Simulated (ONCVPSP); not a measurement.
**An ONCV potential for iridium, from input to tests**

Do these settings give a usable potential? It is generated, then checked for transferability, scattering, ghosts and hardness.

The numbers are computed with ONCVPSP 4.0.1.1 (patched build) (LDA (Perdew-Wang 92), scalar-relativistic, spin-unpolarised reference atom).

### Step 1. The design

Typed settings, in words:

```
element                 : iridium (Ir, Z = 77)
type                    : optimised norm-conserving Vanderbilt (ONCV)
frozen core             : [Kr] 4d10
valence charge          : 31
reference configuration : 4f14 5s2 5p6 5d7 6s2
partial waves           : 5s+6s: rc 1.35 bohr, ncon 4, nbas 8, qcut 7.9 1/bohr, 2 projectors; 5p: rc 1.40 bohr, ncon 4, nbas 8, qcut 8.5 1/bohr, 3 projectors, debl 4 Ha; 5d: rc 2.10 bohr, ncon 4, nbas 9, qcut 6.9 1/bohr, 2 projectors, debl 1.4 Ha; 4f: rc 0.55 bohr, ncon 4, nbas 9, qcut 36.2 1/bohr, 1 projector
local potential         : polynomial inside 0.50 bohr (lpopt 5, dvloc0 0 Ha)
core correction         : Teter function, fcfact 5.25, rcfact 1.7
```

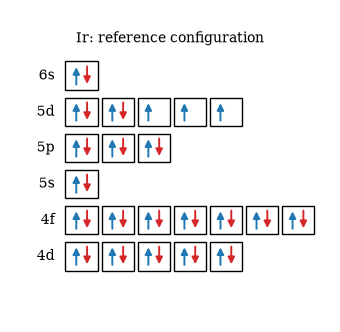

The outer shells as boxes. The arrows follow Hund's rule for the drawing; the calculation itself is spin-unpolarised.

### Step 2. Generating the potential

Ir.dat reads:

```
# ATOM AND REFERENCE CONFIGURATION
# atsym  z   nc   nv     iexc    psfile
  Ir 77.00    9    5  -001012      upf
#
#   n    l    f
    1    0    2.00
    2    0    2.00
    2    1    6.00
    3    0    2.00
    3    1    6.00
    3    2   10.00
    4    0    2.00
    4    1    6.00
    4    2   10.00
    4    3   14.00
    5    0    2.00
    5    1    6.00
    5    2    7.00
    6    0    2.00
#
# PSEUDOPOTENTIAL AND OPTIMIZATION
# lmax
    3
#
#   l,   rc,      ep,       ncon, nbas, qcut
    0    1.35    0.00    4    8    7.90
    1    1.40    0.00    4    8    8.50
    2    2.10    0.00    4    9    6.90
    3    0.55    0.00    4    9   36.20
#
# LOCAL POTENTIAL
# lloc, lpopt,  rc(5),   dvloc0
    4    5    0.50    0.00
#
# VANDERBILT-KLEINMAN-BYLANDER PROJECTORs
# l, nproj, debl
    0    2    3.10
    1    3    4.00
    2    2    1.40
    3    1    0.30
#
# MODEL CORE CHARGE
# icmod, fcfact, rcfact
    3    5.25    1.70
#
# LOG DERIVATIVE ANALYSIS
# epsh1, epsh2, depsh
   -5.00    5.00    0.04
#
# OUTPUT GRID
# rlmax, drl
    6.00    0.01
#
# TEST CONFIGURATIONS
# ncnf
    4
# nvcnf
#   n    l    f
    5
    4    3   14.00
    5    0    2.00
    5    1    6.00
    5    2    7.00
    6    0    1.00
#
    5
    4    3   14.00
    5    0    2.00
    5    1    6.00
    5    2    7.00
    6    0    0.00
#
    5
    4    3   14.00
    5    0    2.00
    5    1    6.00
    5    2    6.00
    6    0    0.00
#
    6
    4    3   14.00
    5    0    2.00
    5    1    6.00
    5    2    6.00
    6    0    2.00
    6    1    1.00
#
```

Started as:

```bash
oncvpsp.x < Ir.dat > Ir.out
```

The output, Ir.out (without the consistency checks and plot data):

```text
ONCVPSP  (Optimized Norm-Conservinng Vanderbilt PSeudopotential)
scalar-relativistic version 4.0.1.1, modified

#   n    l    f        energy (Ha)
    1    0    2.00    -2.7957567E+03
    2    0    2.00    -4.8911782E+02
    2    1    6.00    -4.2505080E+02
    3    0    2.00    -1.1438594E+02
    3    1    6.00    -9.5657045E+01
    3    2   10.00    -7.5016426E+01
    4    0    2.00    -2.4377146E+01
    4    1    6.00    -1.8232964E+01
    4    2   10.00    -1.0689155E+01
    4    3   14.00    -2.2982629E+00
    5    0    2.00    -3.6123748E+00
    5    1    6.00    -2.0184380E+00
    5    2    7.00    -2.7031258E-01
    6    0    2.00    -2.4196379E-01

Reference configufation results
  iterations    25
  all-electron total energy (Ha)   -1.78174959D+04

Begin loop to  construct optimized pseudo wave functions
and semi-local pseudopoentials for all angular momenta

Calculating optimized projector #   1

 for l=   0

    Fraction of norm inside rc  0.877732
    Optimizing pswf for qcut=   7.91 a_B^-1,  ecut=  31.27 Ha
    Residual kinetic energy error=  1.51D-04 Ha

    Energy error per electron        Cutoff
         Ha          eV             Ha
         0.01000     0.27211       22.21
         0.00100     0.02721       27.22
         0.00010     0.00272       37.83
         0.00001     0.00027       96.40

Calculating optimized projector #   2

 for l=   0

    Fraction of norm inside rc  0.043725
    Optimizing pswf for qcut=   7.91 a_B^-1,  ecut=  31.27 Ha
    Residual kinetic energy error=  6.19D-05 Ha

    Energy error per electron        Cutoff
         Ha          eV             Ha
         0.01000     0.27211       18.66
         0.00100     0.02721       25.13
         0.00010     0.00272       30.30
         0.00001     0.00027       56.97

   Wellstate for l =  1  n =  7
     eigenvalue =   1.9816
     asymptotic potential =   2.4816
     half-point radius =  3.2461

   Wellstate for l =  1  n =  8
     eigenvalue =   5.9816
     asymptotic potential =   6.4816
     half-point radius =  2.7692

Calculating optimized projector #   1

 for l=   1

    Fraction of norm inside rc  0.778732
    Optimizing pswf for qcut=   8.50 a_B^-1,  ecut=  36.10 Ha
    Residual kinetic energy error=  6.02D-05 Ha

    Energy error per electron        Cutoff
         Ha          eV             Ha
         0.01000     0.27211       21.93
         0.00100     0.02721       29.09
         0.00010     0.00272       34.85
         0.00001     0.00027       94.96

Calculating optimized projector #   2

 for l=   1

    Fraction of norm inside rc  0.057179
    Optimizing pswf for qcut=   8.50 a_B^-1,  ecut=  36.10 Ha
    Residual kinetic energy error=  7.51D-05 Ha

    Energy error per electron        Cutoff
         Ha          eV             Ha
         0.01000     0.27211       18.30
         0.00100     0.02721       28.75
         0.00010     0.00272       35.33
         0.00001     0.00027       74.98

Calculating optimized projector #   3

 for l=   1

    Fraction of norm inside rc  0.067622
    Optimizing pswf for qcut=   8.50 a_B^-1,  ecut=  36.10 Ha
    Residual kinetic energy error=  4.76D-04 Ha

    Energy error per electron        Cutoff
         Ha          eV             Ha
         0.01000     0.27211       24.78
         0.00100     0.02721       33.77
         0.00010     0.00272       51.15
         0.00001     0.00027       88.36

   Wellstate for l =  2  n =  7
     eigenvalue =   1.1297
     asymptotic potential =   1.6297
     half-point radius =  5.4027

Calculating optimized projector #   1

 for l=   2

    Fraction of norm inside rc  0.753161
    Optimizing pswf for qcut=   6.89 a_B^-1,  ecut=  23.75 Ha
    Residual kinetic energy error=  1.49D-06 Ha

    Energy error per electron        Cutoff
         Ha          eV             Ha
         0.01000     0.27211       13.12
         0.00100     0.02721       16.69
         0.00010     0.00272       19.51
         0.00001     0.00027       22.04

Calculating optimized projector #   2

 for l=   2

    Fraction of norm inside rc  0.088546
    Optimizing pswf for qcut=   6.89 a_B^-1,  ecut=  23.75 Ha
    Residual kinetic energy error=  1.48D-06 Ha

    Energy error per electron        Cutoff
         Ha          eV             Ha
         0.01000     0.27211       12.00
         0.00100     0.02721       16.03
         0.00010     0.00272       19.25
         0.00001     0.00027       21.92

Calculating optimized projector #   1

 for l=   3

    Fraction of norm inside rc  0.607388
    Optimizing pswf for qcut=  36.21 a_B^-1,  ecut= 655.64 Ha
    Residual kinetic energy error=  7.41D-08 Ha

    Energy error per electron        Cutoff
         Ha          eV             Ha
         0.01000     0.27211      417.23
         0.00100     0.02721      484.45
         0.00010     0.00272      538.19
         0.00001     0.00027      582.08

Construct Vanderbilt / Kleinmman-Bylander projectors

B matrix Hermiticity error, ll=   0
   1   2    5.7009E-04

  Orthonormal projector coefficients  4.0593E+01  2.9170E+00

B matrix Hermiticity error, ll=   1
   1   2   -6.7070E-04
   1   3    1.2639E-03
   2   3    3.0366E-04

  Orthonormal projector coefficients  4.3837E+01  6.1164E+00  9.5760E-01

B matrix Hermiticity error, ll=   2
   1   2   -1.2907E-04

  Orthonormal projector coefficients  2.4736E+01  2.2347E+00

Model core correction analysis
  based on d2Exc/dn_idn_j

d2excae - all-electron derivatives

   -2.768977D-02   -1.122744D-02   -8.022238D-03   -3.228827D-03
   -8.644138D-04
   -1.122736D-02   -2.643337D-02   -2.334978D-02   -1.217832D-02
   -1.902379D-03
   -8.022190D-03   -2.334981D-02   -2.307197D-02   -1.494548D-02
   -2.940206D-03
   -3.228819D-03   -1.217837D-02   -1.494551D-02   -1.649646D-02
   -1.023502D-02
   -8.644147D-04   -1.902380D-03   -2.940147D-03   -1.023395D-02
   -2.133713D-02

d2excps - pseudofunction derivatives with no core correction

   -5.565886D-02   -1.669470D-02   -1.086518D-02   -3.511357D-03
   -1.384411D-03
   -1.669470D-02   -2.865851D-02   -2.521651D-02   -1.312503D-02
   -2.081524D-03
   -1.086519D-02   -2.521656D-02   -2.449818D-02   -1.569552D-02
   -3.082989D-03
   -3.511362D-03   -1.312511D-02   -1.569555D-02   -1.698568D-02
   -1.030484D-02
   -1.384427D-03   -2.081530D-03   -3.082932D-03   -1.030377D-02
   -2.135060D-02

rms 2nd derivative error    5.919949E-03

rmatch, rhocmatch    0.6206   58.0680

Teter function model core charge with specified parameters

d2excps - pseudofunction derivatives with core correction

   -3.335977D-02   -9.594462D-03   -6.429377D-03   -2.257660D-03
   -7.958144D-04
   -9.594455D-03   -1.875680D-02   -1.755846D-02   -1.017029D-02
   -1.523275D-03
   -6.429365D-03   -1.755843D-02   -1.829690D-02   -1.312635D-02
   -2.694013D-03
   -2.257653D-03   -1.017026D-02   -1.312631D-02   -1.579533D-02
   -1.017418D-02
   -7.958149D-04   -1.523264D-03   -2.693949D-03   -1.017311D-02
   -2.130687D-02

rms 2nd derivative error    2.890359E-03

Pseudoatom total energy -490.694848

Diagnostic tests using Vanderbilt-Kleinman-Bylander pseudopotentials
  1 or more projectors used as specified by nproj input data

   l    rcore       rmatch      e in        delta e   norm test  slope test

   0   1.3506593   1.3916682  -3.6123748  -0.0000072   1.0002460   1.0002509
   0   1.3506593   1.3916682  -0.2419638   0.0000108   1.0000876   1.0000776

   1   1.4000183   1.4425258  -2.0184380  -0.0000094   1.0002142   1.0002390
   1   1.4000183   1.4425258   1.9815620   0.0000755   1.0005732   1.0005732
   1   1.4000183   1.4425258   5.9815620   0.0003444   1.0006042   1.0006042

   2   2.1027923   2.1666377  -0.2703126  -0.0000055   1.0000873   1.0000857
   2   2.1027923   2.1666377   1.1296874  -0.0000054   1.0002582   1.0002582

   3   0.5506158   0.5673337  -2.2982629   0.0010384   1.0000788   0.9998273

 Testing for bound ghosts
   n   l    E NL Schr. Eq   E Basis Diag.   E Cutoff

       0                      -56.063736    144.54  WARNING - GHOST(-)
   1   0       -3.612382       -3.612365    144.54
   2   0       -0.241953       -0.112989    144.54

       1                      -12.560352    201.88  WARNING - GHOST(-)
   2   1       -2.018447       -2.018392    201.88

   3   2       -0.270318       -0.269778    100.32

   4   3       -2.297224       -2.267851   1280.43

 Testing for highly-localized positive-energy ghosts
       l    <radius>/rc     E Basis Diag.   E Cutoff

       0        0.971915        7.641919    144.54  WARNING - GHOST(+)

       2        0.171204        5.399601    100.32  WARNING - GHOST(+)

Test configuration 0

   n   l     f        eae           eps        diff
   1   0  2.0000-2795.75671994
   2   0  2.0000 -489.11781967
   2   1  6.0000 -425.05079746
   3   0  2.0000 -114.38593670
   3   1  6.0000  -95.65704526
   3   2 10.0000  -75.01642624
   4   0  2.0000  -24.37714647
   4   1  6.0000  -18.23296441
   4   2 10.0000  -10.68915483
   4   3 14.0000   -2.29826286   -2.29722443    1.04D-03
   5   0  2.0000   -3.61237485   -3.61238202   -7.17D-06
   5   1  6.0000   -2.01843801   -2.01844741   -9.40D-06
   5   2  7.0000   -0.27031258   -0.27031806   -5.48D-06
   6   0  2.0000   -0.24196379   -0.24195299    1.08D-05

    Total energies and differences
      AE_ref= -1.78174959D+04  AE_tst= -1.78174959D+04  dif=  0.00D+00
      PS_ref= -4.90694848D+02  PS_tst= -4.90694848D+02  dif= -1.71D-13
      PSP excitation error=  1.71D-13

Test configuration 1

   n   l     f        eae           eps        diff
   1   0  2.0000-2796.06595495
   2   0  2.0000 -489.42475896
   2   1  6.0000 -425.35780450
   3   0  2.0000 -114.69331490
   3   1  6.0000  -95.96442441
   3   2 10.0000  -75.32360566
   4   0  2.0000  -24.68475077
   4   1  6.0000  -18.54055635
   4   2 10.0000  -10.99666975
   4   3 14.0000   -2.60579595   -2.60708913   -1.29D-03
   5   0  2.0000   -3.92038339   -3.92076653   -3.83D-04
   5   1  6.0000   -2.32715227   -2.32725851   -1.06D-04
   5   2  7.0000   -0.57273589   -0.57270810    2.78D-05
   6   0  1.0000   -0.51113844   -0.51118772   -4.93D-05

    Total energies and differences
      AE_ref= -1.78174959D+04  AE_tst= -1.78171219D+04  dif=  3.74D-01
      PS_ref= -4.90694848D+02  PS_tst= -4.90320691D+02  dif=  3.74D-01
      PSP excitation error= -1.44D-04

Test configuration 2

   n   l     f        eae           eps        diff
   1   0  2.0000-2796.41503036
   2   0  2.0000 -489.77069566
   2   1  6.0000 -425.70384221
   3   0  2.0000 -115.03952701
   3   1  6.0000  -96.31063823
   3   2 10.0000  -75.66959615
   4   0  2.0000  -25.03109912
   4   1  6.0000  -18.88687292
   4   2 10.0000  -11.34286169
   4   3 14.0000   -2.95188843   -2.95616186   -4.27D-03
   5   0  2.0000   -4.26612669   -4.26705906   -9.32D-04
   5   1  6.0000   -2.67292577   -2.67321589   -2.90D-04
   5   2  7.0000   -0.90804866   -0.90800122    4.74D-05

    Total energies and differences
      AE_ref= -1.78174959D+04  AE_tst= -1.78164662D+04  dif=  1.03D+00
      PS_ref= -4.90694848D+02  PS_tst= -4.89664660D+02  dif=  1.03D+00
      PSP excitation error= -4.65D-04

Test configuration 3

   n   l     f        eae           eps        diff
   1   0  2.0000-2796.93687982
   2   0  2.0000 -490.29433383
   2   1  6.0000 -426.22746969
   3   0  2.0000 -115.56050609
   3   1  6.0000  -96.83161825
   3   2 10.0000  -76.19108913
   4   0  2.0000  -25.55086473
   4   1  6.0000  -19.40656452
   4   2 10.0000  -11.86248938
   4   3 14.0000   -3.47051187   -3.47091998   -4.08D-04
   5   0  2.0000   -4.77608370   -4.77661610   -5.32D-04
   5   1  6.0000   -3.17335522   -3.17362497   -2.70D-04
   5   2  6.0000   -1.36676075   -1.36665794    1.03D-04

    Total energies and differences
      AE_ref= -1.78174959D+04  AE_tst= -1.78153327D+04  dif=  2.16D+00
      PS_ref= -4.90694848D+02  PS_tst= -4.88530991D+02  dif=  2.16D+00
      PSP excitation error= -6.21D-04

Test configuration 4

   n   l     f        eae           eps        diff
   1   0  2.0000-2795.93203267
   2   0  2.0000 -489.29688506
   2   1  6.0000 -425.22969274
   3   0  2.0000 -114.56355198
   3   1  6.0000  -95.83464767
   3   2 10.0000  -75.19448871
   4   0  2.0000  -24.55419220
   4   1  6.0000  -18.41000660
   4   2 10.0000  -10.86627256
   4   3 14.0000   -2.47487413   -2.46965934    5.21D-03
   5   0  2.0000   -3.78402109   -3.78341007    6.11D-04
   5   1  6.0000   -2.18331675   -2.18321859    9.82D-05
   5   2  6.0000   -0.40389364   -0.40396192   -6.83D-05
   6   0  2.0000   -0.31727777   -0.31721461    6.32D-05
   6   1  1.0000   -0.09455521   -0.09455147    3.74D-06

    Total energies and differences
      AE_ref= -1.78174959D+04  AE_tst= -1.78172316D+04  dif=  2.64D-01
      PS_ref= -4.90694848D+02  PS_tst= -4.90430556D+02  dif=  2.64D-01
      PSP excitation error=  1.96D-05
```

It took 7.9 s on 1 thread of Neoverse-N1, shared host.

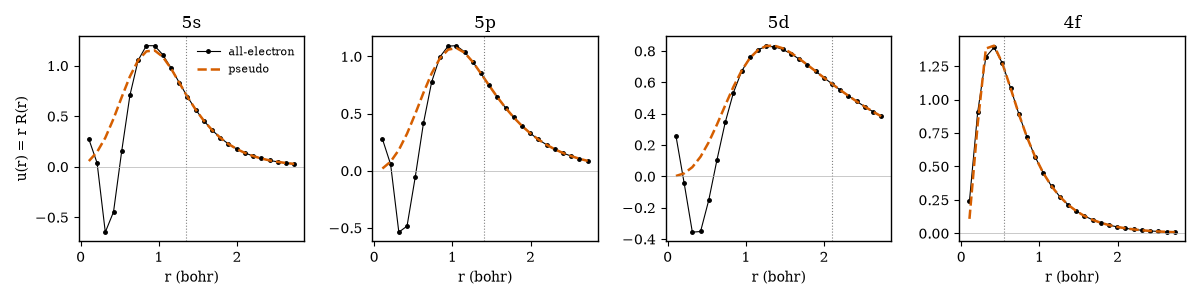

All-electron and pseudo partial waves (5s, 5p, 5d, 4f), with the matching radii dotted. The curves join 26 sampled radii, too few to resolve the innermost nodes.

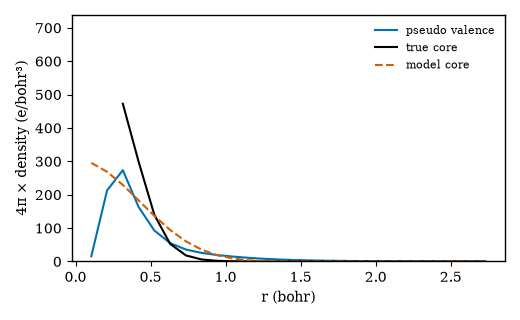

Valence density, true core and model core. The true core is left out near the nucleus, where the program caps it.

### Step 3. The configuration tests of the same run

Excitation and ionisation energies from 4f14 5s2 5p6 5d7 6s2, with the error of the potential.

```csv
valence configuration,charge,ΔE all-electron (eV),error AE − PS (meV)
4f14 5s2 5p6 5d7 6s1,+1,10.177,-3.9
4f14 5s2 5p6 5d7 6s0,+2,28.020,-13
4f14 5s2 5p6 5d6 6s0,+3,58.865,-17
4f14 5s2 5p6 5d6 6s2 6p1,0,7.192,+0.5
```

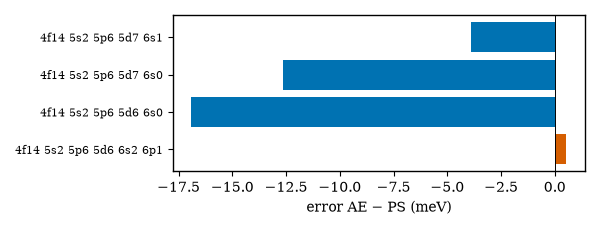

Error of the potential in each test configuration.

### Step 4. Logarithmic derivatives

Taken from the files of the generation run. The phase is arctan(r·R′/R) of the radial function R, unwrapped, with energies in Ha. A pole is an energy at which the radial function vanishes at the test radius. The pseudo phase is shifted by a multiple of π to meet the all-electron one at the reference energy. Levels narrower than the energy grid can be missing from the poles. The last column is the largest difference on the grid between −0.5 and +0.5 Ha.

```tsv
channel	radius (bohr)	reference (Ha)	poles AE	poles PS	window around the reference with phases within 0.05 rad (Ha)	largest difference near zero (rad)
s	1.37	-0.24	-2.27	-2.27	below 3.8	0.000
p	1.42	-2.02	-0.24	-0.24	the whole range	0.000
d	2.13	-0.27	0.27	0.27	the whole range	0.000
f	0.56	-2.30	none	none	the whole range	0.001
```

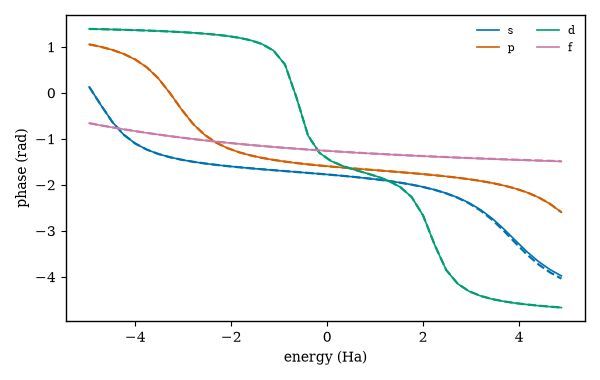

Phases by channel: all-electron solid, pseudo dashed.

### Step 5. Convergence and ghost test

Read off the output, the cutoffs (Ha) at which the residual kinetic energy of the hardest occupied pseudo-wave falls to 1 and 0.1 mHa per electron: 484 Ha and 538 Ha.

The program's own ghost test: GHOST(-) flagged for s at -1525.6 eV, p at -341.8 eV; GHOST(+) flagged for s at 207.9 eV, d at 146.9 eV.

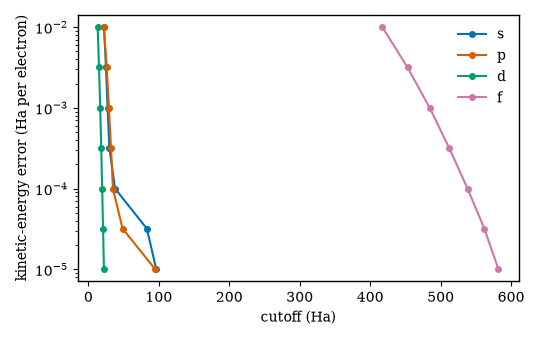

Convergence profile of the first projector's wave in each channel.

### Step 6. What came out

| quantity | value |
| --- | --- |
| cutoffs for 1 and 0.1 mHa per electron, occupied waves | 484 Ha and 538 Ha |
| bound ghosts | s at -1525.57 eV, p at -341.78 eV |
| GHOST(+) flags | s at 208 eV, d at 147 eV |
| largest miss of a reference level | 28 meV (4f) |
| largest test error (AE − PS) | -17 meV, for 4f14 5s2 5p6 5d6 6s0 |
| largest phase difference near zero energy, channels read | 0.001 rad |
| rms error of d²Exc/dn², without and with the model core | 5.92 and 2.89 mHa |

What this shows: A bound ghost (s, p) makes it unfit for use: electrons can fall into a state that the atom doesn't have. By total energies transferability is good: the largest error is 17 meV on 58.9 eV, for 4f14 5s2 5p6 5d6 6s0. Atomic tests can pass in spite of a ghost, since they solve only for the levels asked. By its cutoff, 484 Ha for the looser tolerance, it is very hard. At the looser tolerance the 4f wave is the slowest; 5p needs 29 Ha. Near zero energy the phases of the channels with partial waves agree within 0.001 rad. The program also flags highly localised states, GHOST(+) (s, d). All of this concerns the isolated atom, not yet a solid.
